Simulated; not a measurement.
# Structure: 2H-WSTe bilayer, 2H (AA')

2H-WSTe bilayer, 2H (AA'); a = 3.325 Å in the plane. Cell and atoms were relaxed with PBE with D3(BJ) dispersion.

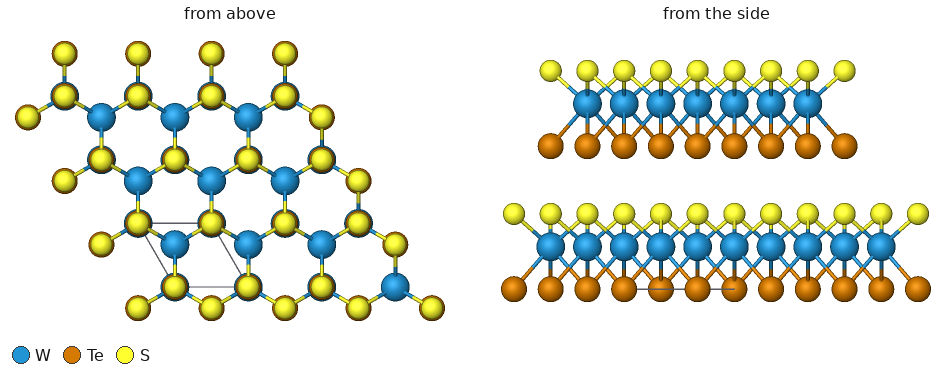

Two layers lie on one another. The gap between them, from the highest nuclei of one to the lowest of the next, measures 3.07 Å, and no bonds cross it. The closest atoms on its two sides are 3.62 Å apart. Each W has three Te and three S neighbours, 2.43–2.72 Å away, at the corners of a distorted trigonal prism. Seen from above, the lower neighbours of W hide right under the upper ones, as in any trigonal prism that stands upright.

Cost of the run (cell relaxation, PBE-D3(BJ), TeWS, 6 atoms, k-mesh 12×12×1, cutoff 420 eV): 62 s of wall time on 4 threads of AMD EPYC 9R14 (Zen 4), shared host.
